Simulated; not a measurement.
**C2H8O2Si: density, localisation and related maps**

Input file:

```
crystal:
  periodic: [false, false, false]
  atoms:
    - { symbol: O, position_ang: [-1.0456, 1.7745, 1.1044] }
    - { symbol: C, position_ang: [-0.8472, 0.4336, 0.8386] }
    - { symbol: C, position_ang: [0.3504, 0.3033, -0.0912] }
    - { symbol: O, position_ang: [0.1853, 1.1108, -1.2621] }
    - { symbol: Si, position_ang: [0.9047, -1.5024, -0.3814] }
    - { symbol: H, position_ang: [-0.8494, 2.3068, 0.2696] }
    - { symbol: H, position_ang: [-0.6732, -0.0632, 1.8056] }
    - { symbol: H, position_ang: [-1.7031, 0.0461, 0.3554] }
    - { symbol: H, position_ang: [0.88519, 1.79662, -1.12098] }
    - { symbol: H, position_ang: [-0.5742, 0.6445, -1.7539] }
    - { symbol: H, position_ang: [1.107, -2.1861, 0.9546] }
    - { symbol: H, position_ang: [-0.1633, -2.1842, -1.0869] }
    - { symbol: H, position_ang: [2.098, -1.5404, -1.1882] }
basis:
  gaussian: { orbitals: def2-SVP }
hamiltonian:
  xc: pbe
  dispersion: d4
relax:
  f_tol: 0.02
  max_steps: 50
output:
  orbitals: {}
```

Launched as:

```sh
dft run input.yaml --threads 2 --pin off --max-ram 3072MiB --backend cpu --events-out ev --progress --plain --runs-dir out
```

The fields are those of the run's last geometry, not of the input's.

Computed with RKS PBE-D4/def2-SVP.

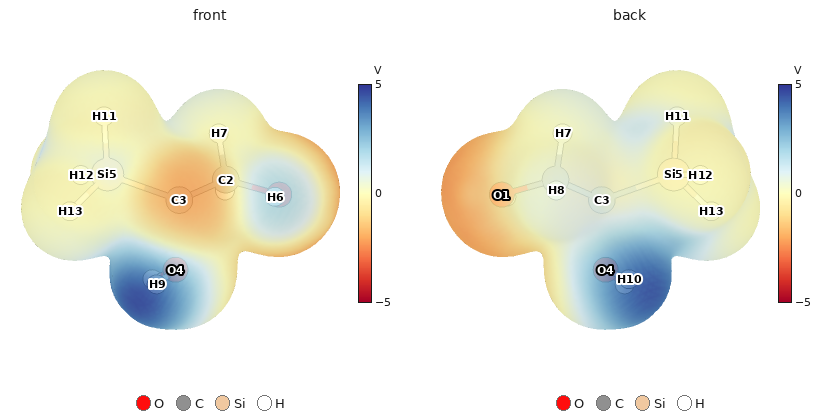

Figure 1. The electrostatic potential painted on the density surface at 0.004 e/bohr³, seen from the front and from behind; the colour scale runs from red (negative) to blue (positive).

Question: Where is the surface potential most negative and most positive?

Answer: The most negative region (about −2.2 V, or −51 kcal/mol for a unit charge) lies over O1, the most positive (about +4.4 V, or +101 kcal/mol for a unit charge) over H9 and H10. O1 is a likely acceptor of a hydrogen bond.

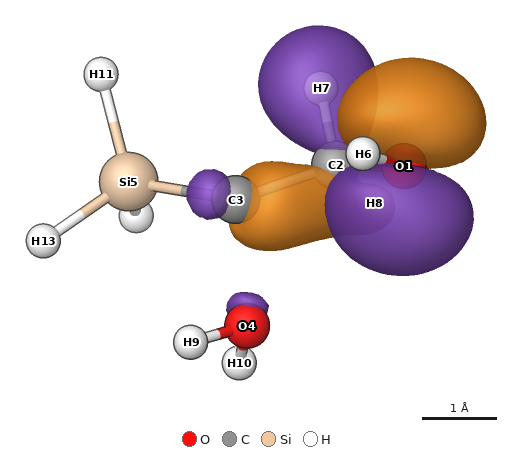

Figure 2. The HOMO−1 at ±0.1 Å⁻³ᐟ² (orange and purple are the two phases), seen at an oblique angle.

Question: What is the character of this orbital?

Answer: By Hirshfeld shares it lies mainly on O1 (about 70 %), C2 (about 10 %) and H7 (about 5 %); largely a lone pair of O1. Its energy is −5.34 eV.

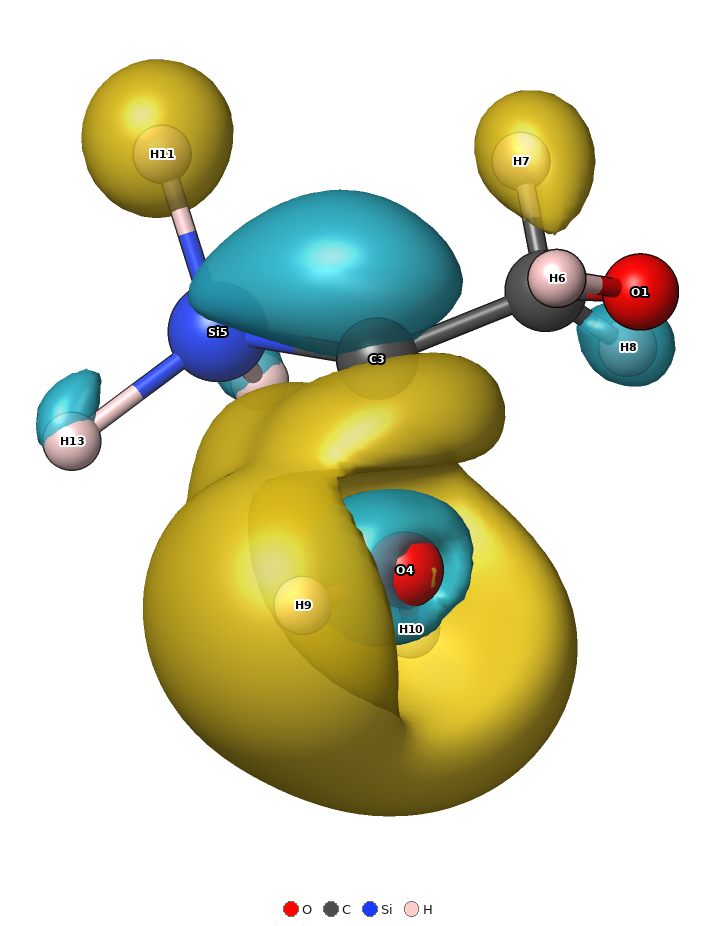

Figure 3. One frontier orbital at ±0.1 Å⁻³ᐟ² (yellow and cyan are the two phases), seen at a tilt.

Question: Which orbital is it: HOMO or LUMO?

Answer: The LUMO, at −1.62 eV. It lies mainly on H10 (about 20 %), O4 (about 20 %), C3 (about 20 %), H9 (about 15 %) and Si5 (about 10 %).

Run time: the PBE-D4/def2-SVP relaxation behind this (13 atoms in its input) took 25 s (wall time) on 2 threads of Intel Xeon 6975P-C (Granite Rapids), with a peak memory of 0.17 GiB. The host was shared, and the program was a development build.
